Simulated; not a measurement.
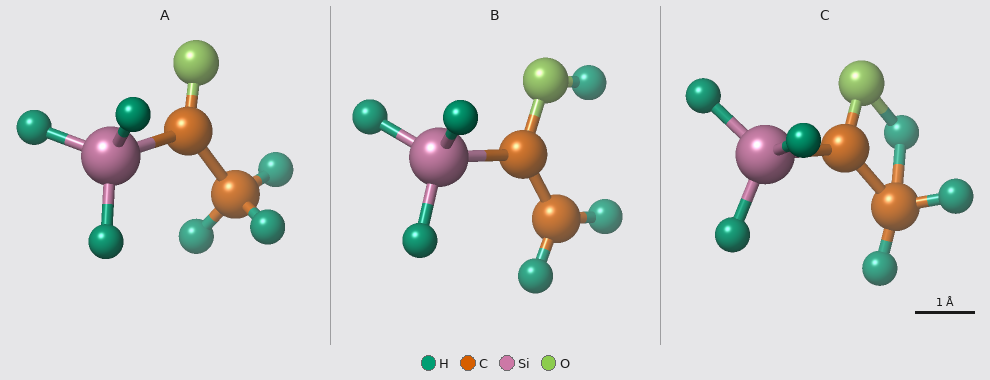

Three geometries of C2H6OSi: a saddle point and the two minima that it joins, in shuffled order. Style: ball-and-stick. Shown from a free direction. Sticks join atoms that are closer than about 1.2 times the sum of their covalent radii (a little more with hydrogen).

Stationary points at PBE0-D4/def2-TZVP, single-point energies with CCSD(T)/CBS, BHLYP-D4, BLYP-D4, PBE-D4 (def2-TZVPP where no basis is named). The energies are electronic, without zero-point or thermal terms, and both ends are the minima reached downhill from the saddle, with any fragments still in contact. CCSD(T)/CBS stands for a frozen-core estimate: MP2 correlation extrapolated from def2-TZVPP and def2-QZVPP, CCSD(T) minus MP2 from the smaller set.

> Identify the saddle point and describe the reaction.

Frame C is the saddle point. From A over the saddle to B, a bond forms: H–O (2.53 → 1.29 → 0.96 Å). A bond breaks: C–H (1.09 → 1.48 → 2.44 Å). The saddle has one imaginary mode, 2136i cm⁻¹. With CCSD(T)/CBS the barrier is 65.8 kcal/mol from A and 60.7 kcal/mol from B, and B lies 5.1 kcal/mol above A.

| level | barrier from A (kcal/mol) | barrier from B (kcal/mol) | B less A (kcal/mol) |
| --- | --- | --- | --- |
| CCSD(T)/CBS | 65.8 | 60.7 | 5.1 |
| BHLYP-D4 | 71.2 | 65.7 | 5.6 |
| BLYP-D4 | 61.5 | 54.4 | 7.1 |
| PBE-D4 | 58.3 | 51.6 | 6.8 |

Against CCSD(T)/CBS, BLYP-D4 comes closest on the barrier from A (−4.3 kcal/mol) and PBE-D4 misses most (−7.5 kcal/mol).

Wall-clock times with 10 atoms in the input, where recorded: BLYP-D4/def2-TZVPP (3 runs), 1.1 to 1.2 s each; PBE-D4/def2-TZVPP (3 runs), 1.1 to 1.2 s each; BHLYP-D4/def2-TZVPP (3 runs), 1.4 s each; PBE0-D4/def2-TZVP vibrational analysis (3 runs), 61 to 62 s each. They ran on 4 threads of Arm Neoverse V2. The times give a sense of scale, and aren't a controlled comparison. The hosts were shared, so the times are rough. The program was a development build.
